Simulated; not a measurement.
# Calculations on ZnHBrCl₂

**1. Relaxation**

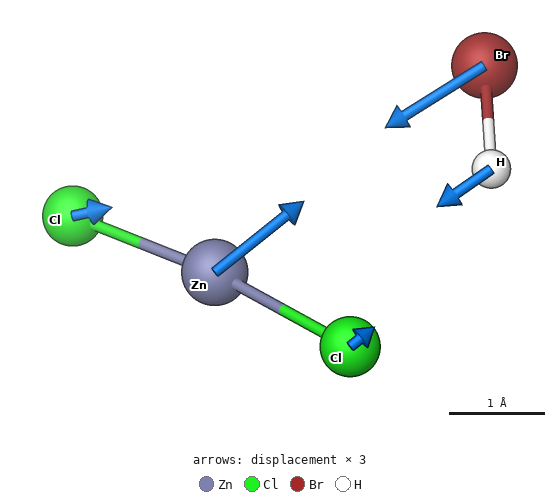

This is a relaxation of ZnHBrCl2. The starting structure is drawn; blue arrows show the displacements, magnified 3 times. The two geometries are superimposed by the best rigid fit.

Style: ball-and-stick. Shown from a free direction.

The run was meant to prepare an end point of a later path (reaction) calculation, from a guessed geometry; whether the relaxed structure still is that end point isn't judged here.

These are results of RKS PBE/def2-SVP, not measurements.

Input
```yaml
crystal:
  periodic: [false, false, false]
  atoms:
    - { symbol: Zn, position_ang: [0.296684, 0.0, 0.001732] }
    - { symbol: Cl, position_ang: [0.541033, 0.0, 2.19503] }
    - { symbol: Cl, position_ang: [0.278473, 0.0, -2.102246] }
    - { symbol: Br, position_ang: [-3.137659, 0.0, 1.11907] }
    - { symbol: H, position_ang: [-2.024232, 0.0, 2.143213] }
basis:
  gaussian: { orbitals: def2-SVP }
hamiltonian:
  xc: pbe
relax:
  f_tol: 0.03
  max_steps: 50
output:
  orbitals: {}
```

Run as
```bash
dft run input.yaml --threads 2 --pin off --max-ram 3072MiB --backend cpu --events-out ev --progress --plain --runs-dir out
```

### What did the optimiser do to the structure, and how much energy did it gain?

Over 7 geometry steps the energy falls by 4.71 kcal/mol. Largest force component: 1.1 eV/Å at the start, 0.021 eV/Å at the end. The largest move after the best rigid fit is that of Br4, 0.42 Å. By element the largest moves are Br 0.42 Å, Zn 0.41 Å, H 0.24 Å, Cl 0.15 Å. Near-neighbour distances that change, for instance: Zn1–Br4 3.612 → 2.792 Å, Br4–H5 1.513 → 1.473 Å, Zn1–Cl2 2.207 → 2.174 Å, Zn1–Cl3 2.104 → 2.116 Å. New bonds form, among them: Zn1–Br4 (3.61 → 2.79 Å). Bond angles that change, for instance: Cl2–Zn1–Cl3 174.1° → 158.3°.

Limits of the set-up: the start holds two separate molecules, 2.6 Å apart at their closest, whose relative position is a soft coordinate and is computed without a dispersion correction.

**2. Relaxation**

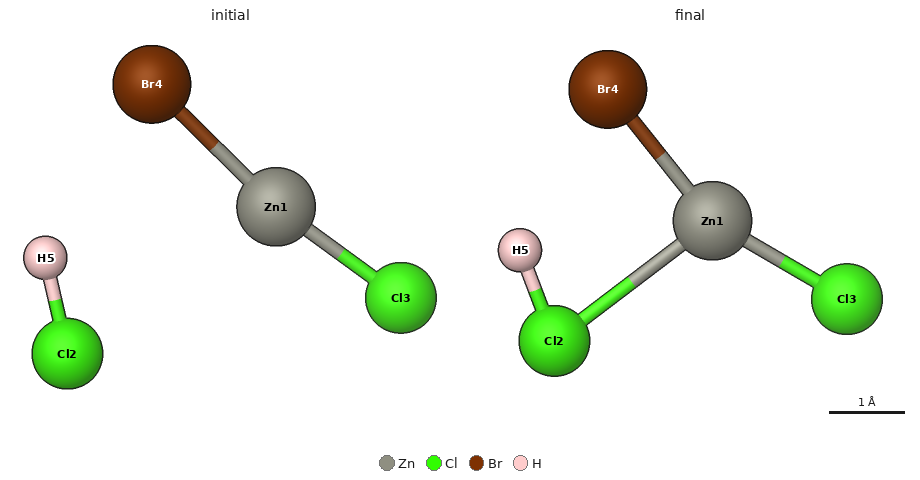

The structure of ZnHBrCl2 before (left) and after (right) a relaxation, at one scale.

A ball-and-stick model, seen at a tilt.

The run was meant to prepare an end point of a later path (reaction) calculation, from a guessed geometry; whether the relaxed structure still is that end point isn't judged here.

Computed with RKS PBE/def2-SVP. Settings: no spin polarisation; force threshold 0.03 eV/Å; at most 50 steps.

> What changed between the two?

Over 7 accepted moves (8 points after the start) the energy falls by 0.227 eV. The largest force component goes from 1 to 0.01 eV/Å. The line search rejected the trial step at point 3 of the run, counted from 0. The largest move after the best rigid fit is that of Cl2, 0.40 Å. Largest moves by element: Cl 0.40 Å, Zn 0.37 Å, H 0.22 Å, Br 0.09 Å. Some distances before and after: Zn1–Cl2 3.433 → 2.671 Å, Zn1–Br4 2.382 → 2.295 Å, Cl2–H5 1.341 → 1.324 Å, Zn1–Cl3 2.106 → 2.120 Å. New bonds form, among them: Zn1–Cl2 (3.43 → 2.67 Å). Among the angles between lasting bonds that change: Cl3–Zn1–Br4 171.6° → 159.1°. Cost: 6.8 s on 2 threads of AMD EPYC 9R45 96-Core Processor (Zen 5), on a shared host, peak memory 0.18 GiB.

Limits of the set-up: the start holds two separate molecules, 2.7 Å apart at their closest, whose relative position is a soft coordinate and is computed without a dispersion correction.

**3. Path**

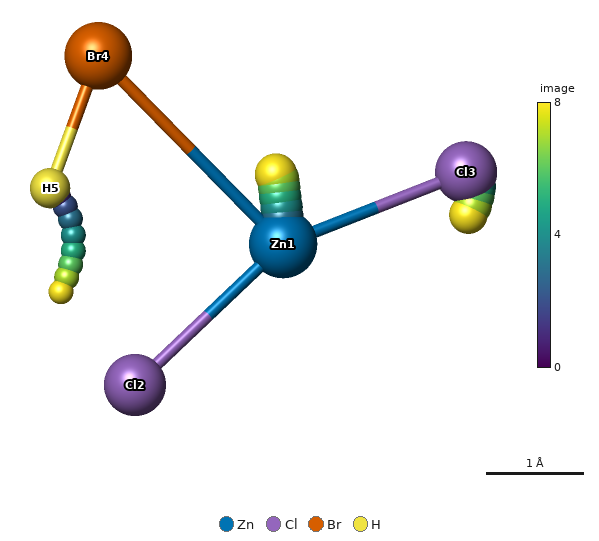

A search for the minimum-energy path of ZnHBrCl2 by the nudged elastic band. Images are numbered from 0 (start) to 8 (end). The start is drawn whole; smaller spheres mark the moving atoms (Zn, Cl, H) in the later images, joined by lines and coloured by the number of the image. The picture is a ball-and-stick view, seen at a tilt.

All numbers below come from an electronic-structure code, RKS PBE/def2-SVP.

Input file:
```yaml
crystal:
  periodic: [false, false, false]
  atoms:
    - { symbol: Zn, position_ang: [-0.096079, 0.0, 0.116746] }
    - { symbol: Cl, position_ang: [0.43076, 0.0, 2.226126] }
    - { symbol: Cl, position_ang: [0.186697, 0.0, -1.980334] }
    - { symbol: Br, position_ang: [-2.764114, 0.0, 0.939113] }
    - { symbol: H, position_ang: [-1.802965, 0.0, 2.055148] }
basis:
  gaussian: { orbitals: def2-SVP }
hamiltonian:
  xc: pbe
neb:
  order_check: false
  images: 7
  f_tol: 0.05
  max_iterations: 60
  final_atoms:
    - { symbol: Zn, position_ang: [-0.8634902, -2.87e-05, -0.2296196] }
    - { symbol: Cl, position_ang: [0.23293131, -2.779e-05, 2.20649726] }
    - { symbol: Cl, position_ang: [0.60052223, 2.834e-05, -1.7624234] }
    - { symbol: Br, position_ang: [-2.93700612, -5.688e-05, 0.75373094] }
    - { symbol: H, position_ang: [-1.07865821, 8.503e-05, 2.38861378] }
  initial_path:
    images:
      - { positions_ang: [[-0.096079, 0.0, 0.116746], [0.43076, 0.0, 2.226126], [0.186697, 0.0, -1.980334], [-2.764114, 0.0, 0.939113], [-1.802965, 0.0, 2.055148]] }
      - { positions_ang: [[-0.07108785, 0.0, 0.08873721], [0.32028054, 0.0, 2.31826129], [0.14424678, 0.0, -2.04406335], [-2.71864866, 0.0, 0.91618576], [-1.72049182, 0.0, 2.07767809]] }
      - { positions_ang: [[-0.0460967, 0.0, 0.06072842], [0.20980108, 0.0, 2.41039657], [0.10179657, 0.0, -2.10779269], [-2.67318331, 0.0, 0.89325852], [-1.63801863, 0.0, 2.10020818]] }
      - { positions_ang: [[-0.02110555, 0.0, 0.03271963], [0.09932162, 0.0, 2.50253186], [0.05934635, 0.0, -2.17152204], [-2.62771797, 0.0, 0.87033128], [-1.55554545, 0.0, 2.12273827]] }
      - { positions_ang: [[0.0038856, 0.0, 0.00471083], [-0.01115784, 0.0, 2.59466715], [0.01689614, 0.0, -2.23525138], [-2.58225262, 0.0, 0.84740404], [-1.47307227, 0.0, 2.14526836]] }
      - { positions_ang: [[-0.21295835, -7.17e-06, -0.05387177], [0.04986445, -6.95e-06, 2.49762467], [0.16280266, 7.08e-06, -2.11704438], [-2.670941, -1.422e-05, 0.82398577], [-1.37446875, 2.126e-05, 2.20610472]] }
      - { positions_ang: [[-0.4298023, -1.435e-05, -0.11245438], [0.11088673, -1.389e-05, 2.4005822], [0.30870918, 1.417e-05, -1.99883739], [-2.75962937, -2.844e-05, 0.80056749], [-1.27586524, 4.252e-05, 2.26694107]] }
      - { positions_ang: [[-0.64664625, -2.152e-05, -0.17103699], [0.17190902, -2.084e-05, 2.30353973], [0.45461571, 2.125e-05, -1.88063039], [-2.84831775, -4.266e-05, 0.77714922], [-1.17726173, 6.377e-05, 2.32777743]] }
      - { positions_ang: [[-0.8634902, -2.87e-05, -0.2296196], [0.23293131, -2.779e-05, 2.20649726], [0.60052223, 2.834e-05, -1.7624234], [-2.93700612, -5.688e-05, 0.75373094], [-1.07865821, 8.503e-05, 2.38861378]] }
```

Launched with:
```bash
dft run input.yaml --threads 2 --pin off --max-ram 3072MiB --backend cpu --events-out ev --progress --plain --runs-dir out
```

What moves, how far, and at what cost in energy?

A hydrogen atom shifts from one atom to another. Breaking: Br4–H5 (1.47 → 1.63 at the top → 2.48 Å). Forming: Cl2–H5 (2.24 → 1.72 at the top → 1.32 Å). The highest point, image 3, lies 0.038 eV above the start and 0.194 eV above the end; the end is at −0.157 eV relative to the start. The band is converged.

Cost: 38 s on 2 threads of AMD EPYC 9R45 96-Core Processor (Zen 5), on a shared host, peak memory 0.18 GiB.
